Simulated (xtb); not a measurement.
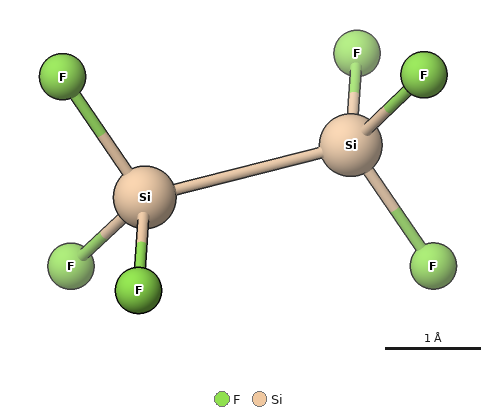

*The input geometry (ball-and-stick view, seen at a tilt).*

## Calculation of the molecule and its ions, with input and output: Si2F6

System: Si2F6, SMILES F[Si](F)(F)[Si](F)(F)F.
Method: GFN1-xTB (xtb 6.7.1 later snapshot).

The geometry was optimised with GFN1-xTB.

Output
```
* xtb version 6.7.1
   ID    Z sym.   atoms
    1    9 F      1, 3, 4, 6-8
    2   14 Si     2, 5

           -------------------------------------------------
          |                Calculation Setup                |
           -------------------------------------------------

          program call               : xtb geom.xyz --gfn1 --vipea -c 0 --acc 1000
          coordinate file            : geom.xyz
          omp threads                :                     1

########################################################################
[WARNING] Please study the warnings concerning your input carefully
-1- prog_main_parseArguments: The use of '--gfn1' is discouraged, please use '--gfn 1' next time
########################################################################

           -------------------------------------------------
          |                 G F N 1 - x T B                 |
           -------------------------------------------------

      * Hamiltonian:
        H0-scaling (s, p, d)           1.850000    2.250000    2.000000
        zeta-weighting                 0.000000
      * Dispersion:
        s8                             2.400000
        a1                             0.630000
        a2                             5.000000
        s9                             0.000000
      * Repulsion:
        kExp                           1.500000
        rExp                           1.000000
      * Coulomb:
        alpha                          2.000000
        third order                    atomic
        anisotropic                    false
      * Halogen bond correction:
        rad-scale                      1.300000
        damping                        0.440000

          ...................................................
          :                      SETUP                      :
          :.................................................:
          :  # basis functions                  44          :
          :  # atomic orbitals                  42          :
          :  # shells                           18          :
          :  # electrons                        50          :
          :  # halogen bonds                     0          :
          :  max. iterations                   250          :
          :  Hamiltonian                  GFN1-xTB          :
          :  restarted?                      false          :
          :  GBSA solvation                  false          :
          :  PC potential                    false          :
          :  electronic temp.          300.0000000     K    :
          :  accuracy                 1000.0000000          :
          :  -> integral cutoff          0.2000000E+02      :
          :  -> integral neglect         0.1000000E-04      :
          :  -> SCF convergence          0.1000000E-02 Eh   :
          :  -> wf. convergence          0.2000000E-01 e    :
          :  Broyden damping             0.4000000          :
          :  net charge                          0          :
          :  unpaired electrons                  0          :
          ...................................................

 iter      E             dE          RMSdq      gap      omega  full diag
   1    -35.1078612 -0.351079E+02  0.878E+00    7.21       0.0  T
   2    -35.1217583 -0.138972E-01  0.515E+00    6.95       1.0  T
   3    -35.1123315  0.942686E-02  0.903E-01    7.11       1.0  T
   4    -35.1249157 -0.125842E-01  0.321E-01    6.94       1.0  T
   5    -35.1250367 -0.121021E-03  0.130E-01    6.99       1.0  T
   6    -35.1253010 -0.264241E-03  0.273E-03    6.97      13.0  T

   *** convergence criteria satisfied after 6 iterations ***

         #    Occupation            Energy/Eh            Energy/eV
      -------------------------------------------------------------
         1        2.0000           -0.8530872             -23.2137
       ...           ...                  ...                  ...
        19        2.0000           -0.5404040             -14.7051
        20        2.0000           -0.5403961             -14.7049
        21        2.0000           -0.5384541             -14.6521
        22        2.0000           -0.5384467             -14.6519
        23        2.0000           -0.5373165             -14.6211
        24        2.0000           -0.5372808             -14.6202
        25        2.0000           -0.4770317             -12.9807 (HOMO)
        26                         -0.2209436              -6.0122 (LUMO)
        27                         -0.2209168              -6.0115
        28                         -0.0749604              -2.0398
        29                         -0.0293996              -0.8000
        30                         -0.0238976              -0.6503
       ...                                ...                  ...
        42                          1.5012315              40.8506
      -------------------------------------------------------------
                  HL-Gap            0.2560881 Eh            6.9685 eV
             Fermi-level           -0.3489877 Eh           -9.4964 eV

 SCC (total)                   0 d,  0 h,  0 min,  0.008 sec
 SCC setup                      ...        0 min,  0.000 sec (  0.927%)
 Dispersion                     ...        0 min,  0.000 sec (  0.423%)
 classical contributions        ...        0 min,  0.000 sec (  0.099%)
 integral evaluation            ...        0 min,  0.002 sec ( 26.293%)
 iterations                     ...        0 min,  0.002 sec ( 28.913%)
 molecular gradient             ...        0 min,  0.003 sec ( 41.201%)
 printout                       ...        0 min,  0.000 sec (  1.953%)

         :::::::::::::::::::::::::::::::::::::::::::::::::::::
         ::                     SUMMARY                     ::
         :::::::::::::::::::::::::::::::::::::::::::::::::::::
         :: total energy             -35.037517031086 Eh    ::
         :: gradient norm              0.000089451192 Eh/a0 ::
         :: HOMO-LUMO gap              6.968510764452 eV    ::
         ::.................................................::
         :: SCC energy               -35.125300950163 Eh    ::
         :: -> electrostatic           0.060723415423 Eh    ::
         :: repulsion energy           0.090285799553 Eh    ::
         :: dispersion energy         -0.002501880476 Eh    ::
         :: halogen bond corr.         0.000000000000 Eh    ::
         :: add. restraining           0.000000000000 Eh    ::
         :: total charge               0.000000000000 e     ::
         :::::::::::::::::::::::::::::::::::::::::::::::::::::

           -------------------------------------------------
          |        vertical delta SCC IP calculation        |
           -------------------------------------------------

 iter      E             dE          RMSdq      gap      omega  full diag
   1    -34.5221257 -0.345221E+02  0.107E+00    6.97       0.0  T
   2    -34.5264043 -0.427863E-02  0.120E+00    6.76       1.0  T
   3    -34.5359408 -0.953653E-02  0.783E-01    6.87       1.0  T
   4    -34.5367654 -0.824576E-03  0.391E-01    6.90       1.0  T
   5    -34.5370147 -0.249254E-03  0.417E-02    6.93       1.0  T
   6    -34.5370534 -0.386724E-04  0.267E-03    6.92      13.2  T
     SCC iter.                  ...        0 min,  0.002 sec
     gradient                   ...        0 min,  0.003 sec
------------------------------------------------------------------------
empirical IP shift (eV):    4.8455
delta SCC IP (eV):   11.1615
------------------------------------------------------------------------
           -------------------------------------------------
          |        vertical delta SCC EA calculation        |
           -------------------------------------------------

 iter      E             dE          RMSdq      gap      omega  full diag
   1    -35.1636405 -0.351636E+02  0.237E+00    0.00       0.0  T
   2    -35.2120292 -0.483886E-01  0.214E+00    0.00       1.0  T
   3    -35.2314824 -0.194532E-01  0.147E+00    0.00       1.0  T
   4    -35.2348493 -0.336692E-02  0.666E-01    0.00       1.0  T
   5    -35.2347272  0.122101E-03  0.136E-01    0.00       1.0  T
   6    -35.2349454 -0.218244E-03  0.173E-02    0.00       2.0  T
     SCC iter.                  ...        0 min,  0.002 sec
     gradient                   ...        0 min,  0.003 sec
------------------------------------------------------------------------
empirical EA shift (eV):    4.8455
delta SCC EA (eV):   -1.8619
------------------------------------------------------------------------
           -------------------------------------------------
          |                Property Printout                |
           -------------------------------------------------

    * Orbital Energies and Occupations

         #    Occupation            Energy/Eh            Energy/eV
      -------------------------------------------------------------
         1        2.0000           -0.6400339             -17.4162
       ...           ...                  ...                  ...
        14        2.0000           -0.3574277              -9.7261
        15        2.0000           -0.3503234              -9.5328
        16        2.0000           -0.3503039              -9.5323
        17        2.0000           -0.3487299              -9.4894
        18        2.0000           -0.3487097              -9.4889
        19        2.0000           -0.3332884              -9.0692
        20        2.0000           -0.3332729              -9.0688
        21        2.0000           -0.3316657              -9.0251
        22        2.0000           -0.3316503              -9.0247
        23        2.0000           -0.3309869              -9.0066
        24        2.0000           -0.3309512              -9.0056
        25        2.0000           -0.2573832              -7.0038
        26        0.5036            0.0026726               0.0727 (HOMO)
        27        0.4964            0.0026997               0.0735 (LUMO)
        28                          0.1628548               4.4315
        29                          0.1891174               5.1461
        30                          0.1959734               5.3327
        31                          0.2036243               5.5409
        32                          0.2036654               5.5420
        33                          0.4300448              11.7021
        34                          0.4301077              11.7038
        35                          0.4822778              13.1234
        36                          0.5679009              15.4534
        37                          0.5679386              15.4544
       ...                                ...                  ...
        42                          1.7330290              47.1581
      -------------------------------------------------------------
                  HL-Gap            0.0000271 Eh            0.0007 eV
             Fermi-level           -0.0623346 Eh           -1.6962 eV

  Mulliken/CM5 charges         n(s)   n(p)   n(d)
     1     -0.30331 -0.27936   1.771  5.532  0.000
     2      0.41002  0.33816   0.932  1.494  1.165
     3     -0.30336 -0.27940   1.771  5.532  0.000
     4     -0.30329 -0.27934   1.771  5.532  0.000
     5      0.40984  0.33798   0.932  1.494  1.165
     6     -0.30335 -0.27940   1.771  5.532  0.000
     7     -0.30329 -0.27934   1.771  5.532  0.000
     8     -0.30326 -0.27930   1.771  5.532  0.000

Wiberg/Mayer (AO) data.
largest (>0.10) Wiberg bond orders for each atom

 ---------------------------------------------------------------------------
     #   Z sym  total        # sym  WBO       # sym  WBO       # sym  WBO
 ---------------------------------------------------------------------------
     1   9      1.185 --     2      1.124
     2  14      4.591 --     5      1.167     4      1.124     1      1.124
                             3      1.123
     3   9      1.185 --     2      1.123
     4   9      1.185 --     2      1.124
     5  14      4.591 --     2      1.167     8      1.124     7      1.124
                             6      1.123
     6   9      1.185 --     5      1.123
     7   9      1.185 --     5      1.124
     8   9      1.185 --     5      1.124
 ---------------------------------------------------------------------------

Topologies differ in total number of bonds
Writing topology from bond orders to xtbtopo.mol

 dipole moment from electron density (au)
     X       Y       Z
  -0.0000  -0.0003  -0.0002  total (Debye):    0.001

           -------------------------------------------------
          | TOTAL ENERGY              -35.147161525410 Eh   |
          | GRADIENT NORM               0.175786225746 Eh/α |
          | HOMO-LUMO GAP               0.000737789020 eV   |
           -------------------------------------------------

------------------------------------------------------------------------
------------------------------------------------------------------------
 total:
 *  cpu-time:     0 d,  0 h,  0 min,  0.027 sec
 * ratio c/w:     1.000 speedup
 SCF:
 *  cpu-time:     0 d,  0 h,  0 min,  0.021 sec
 * ratio c/w:     1.000 speedup
```

Standard error
```
normal termination of xtb
```

This output came from the following input.

Input file (geom.xyz)
```
8
F6Si2
F      0.395446    -1.862107     1.275608
Si     0.782281    -0.840944     0.125784
F      0.963091    -1.703167    -1.192698
F      2.220173    -0.281912     0.492469
Si    -0.782276     0.840921    -0.125811
F     -0.976373     1.692027     1.198030
F     -0.386395     1.872319    -1.263359
F     -2.215948     0.282872    -0.510031
```

Launch command:
```bash
xtb geom.xyz --gfn1 --vipea -c 0 --acc 1000 | tee xtb.out
```

Results in brief

| quantity | value |
| --- | --- |
| outcome | converged |
| electrons treated | 50 |
| total energy | −35.037517 hartree |
| dispersion energy | −0.002502 hartree |
| basis functions | 44 |
| hardware | 1 thread of Arm Neoverse V1, 24 GiB of memory available, shared host |
| peak memory | 0.072 GiB |

Remarks

Settings noted for this run: method = gfn1-xtb; task = vipea; x = {"accuracy": 1000}; geo = {"prev": "A"}. These settings are looser than, or depart from, a standard set-up, so the numbers are not reference values for this system.
